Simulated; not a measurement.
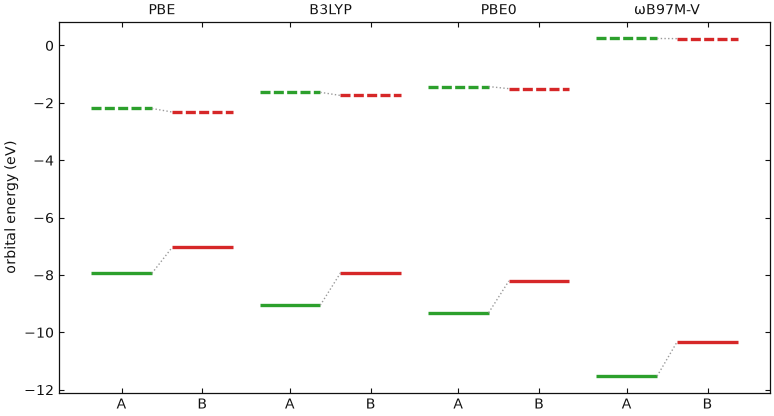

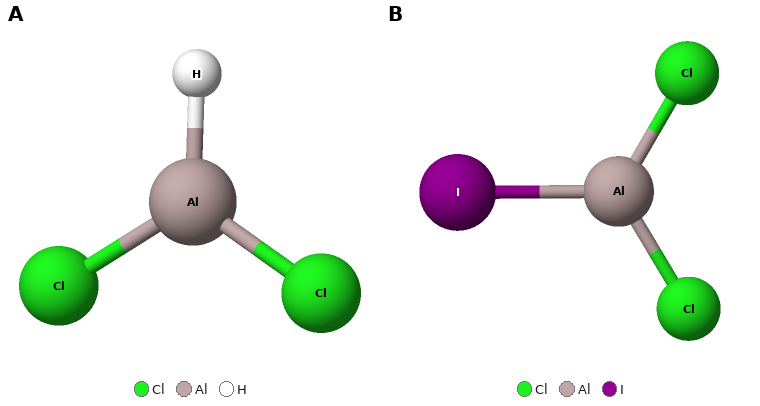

One change: A, AlHCl₂ (SMILES [Cl][AlH][Cl]), becomes B, AlICl₂ (SMILES [Cl][Al]([Cl])[I]). H on Al is replaced by I. HOMO (solid) and LUMO (dashed) computed in def2-TZVPP at PBE0-D4/def2-TZVP geometries, both minima by their frequencies, gas phase. Empty levels above zero depend strongly on the basis.

**What does the change do to HOMO and LUMO?**

PBE: the HOMO rises by 0.90 eV, the LUMO falls by 0.12 eV, and the separation goes from 5.75 to 4.72 eV. B3LYP: the HOMO rises by 1.13 eV, the LUMO falls by 0.11 eV, and the separation goes from 7.42 to 6.19 eV. PBE0: the HOMO rises by 1.11 eV, the LUMO falls by 0.07 eV, and the separation goes from 7.89 to 6.70 eV. ωB97M-V: the HOMO rises by 1.21 eV, the LUMO hardly moves, and the separation goes from 11.77 to 10.56 eV.

**Do the functionals agree on the effect?**

They agree on the direction for both levels; the HOMO shift lies between 0.90 and 1.21 eV and the LUMO shift between −0.12 and −0.01 eV, while the separations themselves differ by up to 6.0 eV between functionals.

Note: core potentials past krypton; spin-orbit coupling is left out, and with I it can shift these values.
